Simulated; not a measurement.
**Molecular dynamics of CH$_{4}$B$_{2}$O$_{3}$S (part 1 of 4)**

CH$_{4}$B$_{2}$O$_{3}$S, computed with RKS BLYP/def2-SVP.

It belongs to a series of runs on one base structure; here: dynamics from the highest image of the converged band. Figures and captions count atoms from 1; the log counts them from 0 in places.

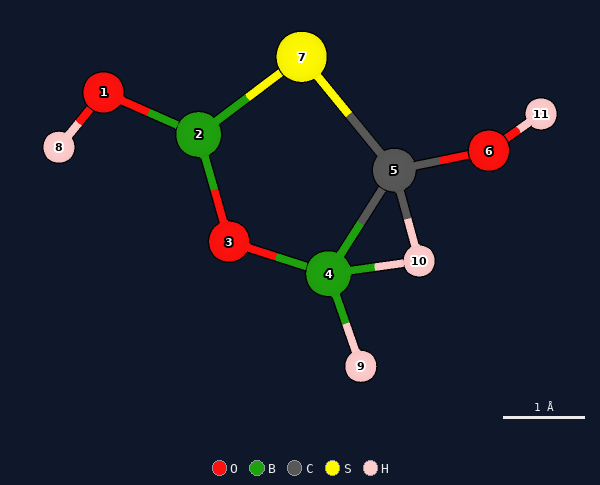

*The starting structure (ball-and-stick view, seen at a tilt; atoms are numbered from 1 in the order of the input).*

**Input file**
```yaml
crystal:
  periodic: [false, false, false]
  atoms:
    - { symbol: O, position_ang: [-1.926793, -2.221819, -0.157841] }
    - { symbol: B, position_ang: [-1.016803, -1.210033, -0.053244] }
    - { symbol: O, position_ang: [0.168495, -1.149597, -0.768107] }
    - { symbol: B, position_ang: [0.999925, -0.059038, -0.576214] }
    - { symbol: C, position_ang: [0.350779, 1.013321, 0.528019] }
    - { symbol: O, position_ang: [0.713214, 2.190179, 1.212462] }
    - { symbol: S, position_ang: [-1.204923, 0.23136, 1.049307] }
    - { symbol: H, position_ang: [-1.639289, -2.904915, -0.794167] }
    - { symbol: H, position_ang: [2.060576, 0.063615, -1.159051] }
    - { symbol: H, position_ang: [1.351016, 1.053308, -0.081628] }
    - { symbol: H, position_ang: [0.209101, 2.93662, 0.821162] }
basis:
  gaussian: { orbitals: def2-SVP }
hamiltonian:
  xc: blyp
md:
  timestep: 0.5
  n_steps: 200
  ensemble: nve
  temperature: 300.0
  initial_velocities: maxwell_boltzmann
  seed: 5810
```

Launch command:
```bash
dft run input.yaml --threads 2 --pin off --max-ram 3072MiB --backend cpu --events-out ev --progress --plain --runs-dir out
```

**Output**
```
Engine: dft, x86_64-unknown-linux-gnu
Functional definition: BLYP
  parameter beta = 0.0042
  parameter a = 0.04918
  parameter b = 0.132
  parameter c = 0.2533
  parameter d = 0.349
  exchange = b88_x(beta = beta)
  correlation = lyp_c(a = a, b = b, c = c, d = d)
1332 factors; their error is unknown
mean field evaluation 1: about -19407.0726 eV, gradient 8.1e1 eV
mean field evaluation 2: about -19364.3428 eV, gradient 1.7e2 eV
mean field evaluation 4: about -19418.7083 eV, gradient 1.8e1 eV
mean field evaluation 8: about -19419.5041 eV, gradient 1.3e-1 eV
mean field evaluation 16: about -19419.4491 eV, gradient 1.7e-3 eV
mean field -19419.44911428 eV, -713.6515919745 hartree, gradient 7.3e-5 eV, S^2 0.000000; 0 other end points of the search recorded, 0 dependent functions left out
the calculation of the forces begins
reference -19419.44945027 eV, -713.6516043217 hartree; 30, 30 occupied and 92, 92 virtual orbitals, 1332 factors
md step     0: t =     0.00 fs  T =   300.0 K  F+E_penalty+E_count = -19419.44911428 eV  E_kin = 0.349002 eV  conserved = -19419.10011229 eV  (31 SCF iters)
these checks for a lower state are left out or cut short: starts, cluster_reference, orbital_swaps, neighbouring_geometries, increment
1332 factors; their error is unknown
mean field -19419.44563900 eV, -713.6514642603 hartree, gradient 1.3e-5 eV, S^2 0.000000; 0 other end points of the search recorded, 0 dependent functions left out
the calculation of the forces begins
reference -19419.44597371 eV, -713.6514765608 hartree; 30, 30 occupied and 92, 92 virtual orbitals, 1332 factors
md step     1: t =     0.50 fs  T =   297.1 K  F+E_penalty+E_count = -19419.44563900 eV  E_kin = 0.345607 eV  conserved = -19419.10003239 eV  (33 SCF iters)
[... from here on the SCF iterations and repeated set-up lines of each step are left out, up to the last step ...]
md step     2: t =     1.00 fs  T =   289.1 K  F+E_penalty+E_count = -19419.43619649 eV  E_kin = 0.336361 eV  conserved = -19419.09983558 eV  (34 SCF iters)
md step     3: t =     1.50 fs  T =   278.7 K  F+E_penalty+E_count = -19419.42382771 eV  E_kin = 0.324242 eV  conserved = -19419.09958560 eV  (34 SCF iters)
md step     4: t =     2.00 fs  T =   269.1 K  F+E_penalty+E_count = -19419.41242244 eV  E_kin = 0.313063 eV  conserved = -19419.09935905 eV  (34 SCF iters)
md step     5: t =     2.50 fs  T =   263.3 K  F+E_penalty+E_count = -19419.40555491 eV  E_kin = 0.306350 eV  conserved = -19419.09920528 eV  (32 SCF iters)
md step     6: t =     3.00 fs  T =   263.6 K  F+E_penalty+E_count = -19419.40573485 eV  E_kin = 0.306616 eV  conserved = -19419.09911918 eV  (33 SCF iters)
md step     7: t =     3.50 fs  T =   271.1 K  F+E_penalty+E_count = -19419.41447409 eV  E_kin = 0.315424 eV  conserved = -19419.09905017 eV  (33 SCF iters)
md step     8: t =     4.00 fs  T =   287.2 K  F+E_penalty+E_count = -19419.43303985 eV  E_kin = 0.334100 eV  conserved = -19419.09894018 eV  (33 SCF iters)
md step     9: t =     4.50 fs  T =   313.4 K  F+E_penalty+E_count = -19419.46334775 eV  E_kin = 0.364592 eV  conserved = -19419.09875625 eV  (33 SCF iters)
md step    10: t =     5.00 fs  T =   352.4 K  F+E_penalty+E_count = -19419.50848188 eV  E_kin = 0.409977 eV  conserved = -19419.09850522 eV  (32 SCF iters)
md step    11: t =     5.50 fs  T =   407.8 K  F+E_penalty+E_count = -19419.57263796 eV  E_kin = 0.474414 eV  conserved = -19419.09822391 eV  (33 SCF iters)
md step    12: t =     6.00 fs  T =   483.6 K  F+E_penalty+E_count = -19419.66059430 eV  E_kin = 0.562626 eV  conserved = -19419.09796807 eV  (33 SCF iters)
md step    13: t =     6.50 fs  T =   583.7 K  F+E_penalty+E_count = -19419.77688235 eV  E_kin = 0.679076 eV  conserved = -19419.09780662 eV  (33 SCF iters)
md step    14: t =     7.00 fs  T =   710.8 K  F+E_penalty+E_count = -19419.92476506 eV  E_kin = 0.826946 eV  conserved = -19419.09781902 eV  (33 SCF iters)
md step    15: t =     7.50 fs  T =   865.6 K  F+E_penalty+E_count = -19420.10507841 eV  E_kin = 1.006990 eV  conserved = -19419.09808860 eV  (33 SCF iters)
md step    16: t =     8.00 fs  T =  1045.6 K  F+E_penalty+E_count = -19420.31505560 eV  E_kin = 1.216377 eV  conserved = -19419.09867897 eV  (33 SCF iters)
md step    17: t =     8.50 fs  T =  1244.6 K  F+E_penalty+E_count = -19420.54746385 eV  E_kin = 1.447866 eV  conserved = -19419.09959754 eV  (33 SCF iters)
md step    18: t =     9.00 fs  T =  1452.5 K  F+E_penalty+E_count = -19420.79053529 eV  E_kin = 1.689764 eV  conserved = -19419.10077150 eV  (32 SCF iters)
md step    19: t =     9.50 fs  T =  1656.5 K  F+E_penalty+E_count = -19421.02906066 eV  E_kin = 1.927034 eV  conserved = -19419.10202684 eV  (32 SCF iters)
md step    20: t =    10.00 fs  T =  1842.7 K  F+E_penalty+E_count = -19421.24677593 eV  E_kin = 2.143634 eV  conserved = -19419.10314201 eV  (31 SCF iters)
md step    21: t =    10.50 fs  T =  1998.9 K  F+E_penalty+E_count = -19421.42932066 eV  E_kin = 2.325382 eV  conserved = -19419.10393873 eV  (31 SCF iters)
md step    22: t =    11.00 fs  T =  2116.5 K  F+E_penalty+E_count = -19421.56655539 eV  E_kin = 2.462210 eV  conserved = -19419.10434559 eV  (31 SCF iters)
md step    23: t =    11.50 fs  T =  2191.1 K  F+E_penalty+E_count = -19421.65342315 eV  E_kin = 2.549028 eV  conserved = -19419.10439530 eV  (31 SCF iters)
md step    24: t =    12.00 fs  T =  2222.3 K  F+E_penalty+E_count = -19421.68942435 eV  E_kin = 2.585250 eV  conserved = -19419.10417452 eV  (32 SCF iters)
md step    25: t =    12.50 fs  T =  2212.3 K  F+E_penalty+E_count = -19421.67746413 eV  E_kin = 2.573699 eV  conserved = -19419.10376494 eV  (32 SCF iters)
md step    26: t =    13.00 fs  T =  2165.9 K  F+E_penalty+E_count = -19421.62284577 eV  E_kin = 2.519622 eV  conserved = -19419.10322368 eV  (32 SCF iters)
md step    27: t =    13.50 fs  T =  2088.9 K  F+E_penalty+E_count = -19421.53264088 eV  E_kin = 2.430046 eV  conserved = -19419.10259466 eV  (32 SCF iters)
md step    28: t =    14.00 fs  T =  1988.5 K  F+E_penalty+E_count = -19421.41521016 eV  E_kin = 2.313285 eV  conserved = -19419.10192477 eV  (32 SCF iters)
md step    29: t =    14.50 fs  T =  1872.5 K  F+E_penalty+E_count = -19421.27960592 eV  E_kin = 2.178335 eV  conserved = -19419.10127106 eV  (32 SCF iters)
md step    30: t =    15.00 fs  T =  1748.5 K  F+E_penalty+E_count = -19421.13478218 eV  E_kin = 2.034095 eV  conserved = -19419.10068700 eV  (32 SCF iters)
md step    31: t =    15.50 fs  T =  1623.4 K  F+E_penalty+E_count = -19420.98880235 eV  E_kin = 1.888592 eV  conserved = -19419.10021054 eV  (31 SCF iters)
md step    32: t =    16.00 fs  T =  1502.9 K  F+E_penalty+E_count = -19420.84824405 eV  E_kin = 1.748386 eV  conserved = -19419.09985805 eV  (32 SCF iters)
md step    33: t =    16.50 fs  T =  1391.1 K  F+E_penalty+E_count = -19420.71790373 eV  E_kin = 1.618277 eV  conserved = -19419.09962679 eV  (32 SCF iters)
md step    34: t =    17.00 fs  T =  1290.5 K  F+E_penalty+E_count = -19420.60081480 eV  E_kin = 1.501318 eV  conserved = -19419.09949650 eV  (33 SCF iters)
md step    35: t =    17.50 fs  T =  1202.7 K  F+E_penalty+E_count = -19420.49855439 eV  E_kin = 1.399124 eV  conserved = -19419.09943040 eV  (32 SCF iters)
md step    36: t =    18.00 fs  T =  1128.2 K  F+E_penalty+E_count = -19420.41180795 eV  E_kin = 1.312427 eV  conserved = -19419.09938104 eV  (33 SCF iters)
md step    37: t =    18.50 fs  T =  1067.5 K  F+E_penalty+E_count = -19420.34111380 eV  E_kin = 1.241815 eV  conserved = -19419.09929869 eV  (33 SCF iters)
md step    38: t =    19.00 fs  T =  1021.6 K  F+E_penalty+E_count = -19420.28761913 eV  E_kin = 1.188468 eV  conserved = -19419.09915080 eV  (33 SCF iters)
md step    39: t =    19.50 fs  T =   992.5 K  F+E_penalty+E_count = -19420.25355477 eV  E_kin = 1.154612 eV  conserved = -19419.09894281 eV  (35 SCF iters)
md step    40: t =    20.00 fs  T =   982.9 K  F+E_penalty+E_count = -19420.24212471 eV  E_kin = 1.143400 eV  conserved = -19419.09872460 eV  (33 SCF iters)
md step    41: t =    20.50 fs  T =   995.6 K  F+E_penalty+E_count = -19420.25673230 eV  E_kin = 1.158165 eV  conserved = -19419.09856756 eV  (33 SCF iters)
md step    42: t =    21.00 fs  T =  1032.7 K  F+E_penalty+E_count = -19420.29990526 eV  E_kin = 1.201386 eV  conserved = -19419.09851916 eV  (33 SCF iters)
md step    43: t =    21.50 fs  T =  1095.1 K  F+E_penalty+E_count = -19420.37259755 eV  E_kin = 1.274028 eV  conserved = -19419.09856905 eV  (33 SCF iters)
md step    44: t =    22.00 fs  T =  1182.5 K  F+E_penalty+E_count = -19420.47435255 eV  E_kin = 1.375690 eV  conserved = -19419.09866248 eV  (33 SCF iters)
md step    45: t =    22.50 fs  T =  1294.0 K  F+E_penalty+E_count = -19420.60414804 eV  E_kin = 1.505395 eV  conserved = -19419.09875259 eV  (33 SCF iters)
md step    46: t =    23.00 fs  T =  1428.9 K  F+E_penalty+E_count = -19420.76116736 eV  E_kin = 1.662315 eV  conserved = -19419.09885207 eV  (33 SCF iters)
md step    47: t =    23.50 fs  T =  1586.5 K  F+E_penalty+E_count = -19420.94469496 eV  E_kin = 1.845617 eV  conserved = -19419.09907767 eV  (33 SCF iters)
md step    48: t =    24.00 fs  T =  1764.6 K  F+E_penalty+E_count = -19421.15255026 eV  E_kin = 2.052869 eV  conserved = -19419.09968113 eV  (33 SCF iters)
md step    49: t =    24.50 fs  T =  1956.8 K  F+E_penalty+E_count = -19421.37756530 eV  E_kin = 2.276434 eV  conserved = -19419.10113088 eV  (32 SCF iters)
md step    50: t =    25.00 fs  T =  2146.3 K  F+E_penalty+E_count = -19421.60114278 eV  E_kin = 2.496898 eV  conserved = -19419.10424455 eV  (32 SCF iters)
md step    51: t =    25.50 fs  T =  2297.1 K  F+E_penalty+E_count = -19421.78249106 eV  E_kin = 2.672250 eV  conserved = -19419.11024084 eV  (32 SCF iters)
md step    52: t =    26.00 fs  T =  2342.0 K  F+E_penalty+E_count = -19421.84444794 eV  E_kin = 2.724537 eV  conserved = -19419.11991069 eV  (31 SCF iters)
md step    53: t =    26.50 fs  T =  2185.2 K  F+E_penalty+E_count = -19421.67183084 eV  E_kin = 2.542084 eV  conserved = -19419.12974672 eV  (31 SCF iters)
md step    54: t =    27.00 fs  T =  1766.7 K  F+E_penalty+E_count = -19421.18042128 eV  E_kin = 2.055274 eV  conserved = -19419.12514758 eV  (31 SCF iters)
md step    55: t =    27.50 fs  T =  1233.8 K  F+E_penalty+E_count = -19420.52709700 eV  E_kin = 1.435378 eV  conserved = -19419.09171928 eV  (32 SCF iters)
md step    56: t =    28.00 fs  T =  1007.8 K  F+E_penalty+E_count = -19420.23769307 eV  E_kin = 1.172436 eV  conserved = -19419.06525718 eV  (31 SCF iters)
md step    57: t =    28.50 fs  T =  1357.8 K  F+E_penalty+E_count = -19420.67203899 eV  E_kin = 1.579551 eV  conserved = -19419.09248802 eV  (31 SCF iters)
md step    58: t =    29.00 fs  T =  2002.0 K  F+E_penalty+E_count = -19421.45669891 eV  E_kin = 2.328953 eV  conserved = -19419.12774559 eV  (30 SCF iters)
md step    59: t =    29.50 fs  T =  2501.3 K  F+E_penalty+E_count = -19422.04280725 eV  E_kin = 2.909858 eV  conserved = -19419.13294921 eV  (31 SCF iters)
md step    60: t =    30.00 fs  T =  2702.0 K  F+E_penalty+E_count = -19422.26570653 eV  E_kin = 3.143338 eV  conserved = -19419.12236856 eV  (30 SCF iters)
md step    61: t =    30.50 fs  T =  2672.0 K  F+E_penalty+E_count = -19422.22009162 eV  E_kin = 3.108408 eV  conserved = -19419.11168356 eV  (33 SCF iters)
md step    62: t =    31.00 fs  T =  2519.6 K  F+E_penalty+E_count = -19422.03605270 eV  E_kin = 2.931112 eV  conserved = -19419.10494060 eV  (32 SCF iters)
md step    63: t =    31.50 fs  T =  2321.6 K  F+E_penalty+E_count = -19421.80219569 eV  E_kin = 2.700827 eV  conserved = -19419.10136883 eV  (32 SCF iters)
md step    64: t =    32.00 fs  T =  2120.6 K  F+E_penalty+E_count = -19421.56662932 eV  E_kin = 2.466994 eV  conserved = -19419.09963506 eV  (32 SCF iters)
md step    65: t =    32.50 fs  T =  1937.4 K  F+E_penalty+E_count = -19421.35267714 eV  E_kin = 2.253826 eV  conserved = -19419.09885154 eV  (32 SCF iters)
md step    66: t =    33.00 fs  T =  1781.2 K  F+E_penalty+E_count = -19421.17063310 eV  E_kin = 2.072088 eV  conserved = -19419.09854520 eV  (33 SCF iters)
md step    67: t =    33.50 fs  T =  1655.4 K  F+E_penalty+E_count = -19421.02423467 eV  E_kin = 1.925747 eV  conserved = -19419.09848743 eV  (33 SCF iters)
md step    68: t =    34.00 fs  T =  1560.4 K  F+E_penalty+E_count = -19420.91381578 eV  E_kin = 1.815248 eV  conserved = -19419.09856795 eV  (32 SCF iters)
md step    69: t =    34.50 fs  T =  1494.9 K  F+E_penalty+E_count = -19420.83778583 eV  E_kin = 1.739055 eV  conserved = -19419.09873132 eV  (32 SCF iters)
md step    70: t =    35.00 fs  T =  1456.5 K  F+E_penalty+E_count = -19420.79334554 eV  E_kin = 1.694396 eV  conserved = -19419.09894921 eV  (31 SCF iters)
md step    71: t =    35.50 fs  T =  1442.1 K  F+E_penalty+E_count = -19420.77688940 eV  E_kin = 1.677692 eV  conserved = -19419.09919735 eV  (31 SCF iters)
md step    72: t =    36.00 fs  T =  1448.4 K  F+E_penalty+E_count = -19420.78438574 eV  E_kin = 1.684941 eV  conserved = -19419.09944460 eV  (31 SCF iters)
md step    73: t =    36.50 fs  T =  1471.9 K  F+E_penalty+E_count = -19420.81191160 eV  E_kin = 1.712267 eV  conserved = -19419.09964451 eV  (31 SCF iters)
md step    74: t =    37.00 fs  T =  1510.0 K  F+E_penalty+E_count = -19420.85642609 eV  E_kin = 1.756685 eV  conserved = -19419.09974132 eV  (31 SCF iters)
md step    75: t =    37.50 fs  T =  1561.9 K  F+E_penalty+E_count = -19420.91666042 eV  E_kin = 1.816966 eV  conserved = -19419.09969436 eV  (31 SCF iters)
md step    76: t =    38.00 fs  T =  1628.3 K  F+E_penalty+E_count = -19420.99372969 eV  E_kin = 1.894213 eV  conserved = -19419.09951652 eV  (32 SCF iters)
md step    77: t =    38.50 fs  T =  1712.0 K  F+E_penalty+E_count = -19421.09089346 eV  E_kin = 1.991593 eV  conserved = -19419.09929997 eV  (32 SCF iters)
md step    78: t =    39.00 fs  T =  1816.3 K  F+E_penalty+E_count = -19421.21212953 eV  E_kin = 2.112935 eV  conserved = -19419.09919439 eV  (32 SCF iters)
md step    79: t =    39.50 fs  T =  1943.2 K  F+E_penalty+E_count = -19421.35990657 eV  E_kin = 2.260574 eV  conserved = -19419.09933260 eV  (32 SCF iters)
md step    80: t =    40.00 fs  T =  2091.8 K  F+E_penalty+E_count = -19421.53321593 eV  E_kin = 2.433429 eV  conserved = -19419.09978709 eV  (32 SCF iters)
md step    81: t =    40.50 fs  T =  2257.3 K  F+E_penalty+E_count = -19421.72657531 eV  E_kin = 2.625973 eV  conserved = -19419.10060200 eV  (32 SCF iters)
md step    82: t =    41.00 fs  T =  2430.5 K  F+E_penalty+E_count = -19421.92946340 eV  E_kin = 2.827540 eV  conserved = -19419.10192389 eV  (33 SCF iters)
md step    83: t =    41.50 fs  T =  2596.2 K  F+E_penalty+E_count = -19422.12440873 eV  E_kin = 3.020298 eV  conserved = -19419.10411073 eV  (31 SCF iters)
md step    84: t =    42.00 fs  T =  2728.8 K  F+E_penalty+E_count = -19422.28221583 eV  E_kin = 3.174506 eV  conserved = -19419.10770959 eV  (32 SCF iters)
md step    85: t =    42.50 fs  T =  2786.9 K  F+E_penalty+E_count = -19422.35509507 eV  E_kin = 3.242072 eV  conserved = -19419.11302307 eV  (32 SCF iters)
md step    86: t =    43.00 fs  T =  2712.8 K  F+E_penalty+E_count = -19422.27469748 eV  E_kin = 3.155904 eV  conserved = -19419.11879302 eV  (32 SCF iters)
md step    87: t =    43.50 fs  T =  2453.5 K  F+E_penalty+E_count = -19421.97435247 eV  E_kin = 2.854216 eV  conserved = -19419.12013677 eV  (32 SCF iters)
md step    88: t =    44.00 fs  T =  2020.4 K  F+E_penalty+E_count = -19421.46041013 eV  E_kin = 2.350462 eV  conserved = -19419.10994827 eV  (33 SCF iters)
md step    89: t =    44.50 fs  T =  1555.1 K  F+E_penalty+E_count = -19420.90021013 eV  E_kin = 1.809127 eV  conserved = -19419.09108324 eV  (32 SCF iters)
md step    90: t =    45.00 fs  T =  1271.5 K  F+E_penalty+E_count = -19420.56277801 eV  E_kin = 1.479166 eV  conserved = -19419.08361221 eV  (32 SCF iters)
md step    91: t =    45.50 fs  T =  1252.6 K  F+E_penalty+E_count = -19420.55280677 eV  E_kin = 1.457194 eV  conserved = -19419.09561258 eV  (32 SCF iters)
md step    92: t =    46.00 fs  T =  1372.1 K  F+E_penalty+E_count = -19420.70538446 eV  E_kin = 1.596198 eV  conserved = -19419.10918648 eV  (33 SCF iters)
md step    93: t =    46.50 fs  T =  1459.8 K  F+E_penalty+E_count = -19420.81083282 eV  E_kin = 1.698229 eV  conserved = -19419.11260372 eV  (32 SCF iters)
md step    94: t =    47.00 fs  T =  1445.2 K  F+E_penalty+E_count = -19420.79049087 eV  E_kin = 1.681257 eV  conserved = -19419.10923407 eV  (32 SCF iters)
md step    95: t =    47.50 fs  T =  1346.5 K  F+E_penalty+E_count = -19420.67103876 eV  E_kin = 1.566409 eV  conserved = -19419.10463020 eV  (32 SCF iters)
md step    96: t =    48.00 fs  T =  1209.6 K  F+E_penalty+E_count = -19420.50840658 eV  E_kin = 1.407198 eV  conserved = -19419.10120874 eV  (33 SCF iters)
md step    97: t =    48.50 fs  T =  1073.4 K  F+E_penalty+E_count = -19420.34805799 eV  E_kin = 1.248769 eV  conserved = -19419.09928882 eV  (33 SCF iters)
md step    98: t =    49.00 fs  T =   961.0 K  F+E_penalty+E_count = -19420.21642855 eV  E_kin = 1.117940 eV  conserved = -19419.09848874 eV  (33 SCF iters)
md step    99: t =    49.50 fs  T =   882.2 K  F+E_penalty+E_count = -19420.12457540 eV  E_kin = 1.026243 eV  conserved = -19419.09833209 eV  (33 SCF iters)
md step   100: t =    50.00 fs  T =   839.0 K  F+E_penalty+E_count = -19420.07442076 eV  E_kin = 0.975985 eV  conserved = -19419.09843580 eV  (33 SCF iters)
md step   101: t =    50.50 fs  T =   830.0 K  F+E_penalty+E_count = -19420.06414875 eV  E_kin = 0.965580 eV  conserved = -19419.09856840 eV  (33 SCF iters)
md step   102: t =    51.00 fs  T =   853.5 K  F+E_penalty+E_count = -19420.09160235 eV  E_kin = 0.992964 eV  conserved = -19419.09863884 eV  (33 SCF iters)
md step   103: t =    51.50 fs  T =   908.6 K  F+E_penalty+E_count = -19420.15566180 eV  E_kin = 1.057010 eV  conserved = -19419.09865165 eV  (34 SCF iters)
md step   104: t =    52.00 fs  T =   995.0 K  F+E_penalty+E_count = -19420.25619278 eV  E_kin = 1.157536 eV  conserved = -19419.09865701 eV  (33 SCF iters)
md step   105: t =    52.50 fs  T =  1112.8 K  F+E_penalty+E_count = -19420.39328189 eV  E_kin = 1.294564 eV  conserved = -19419.09871790 eV  (33 SCF iters)
```

Timing: the BLYP/def2-SVP dynamics run behind this (11 atoms in its input) needed 6.5 min on 2 threads of Intel Xeon 6975P-C (Granite Rapids), with a peak memory of 0.19 GiB. The host was shared, and the program was a development build.
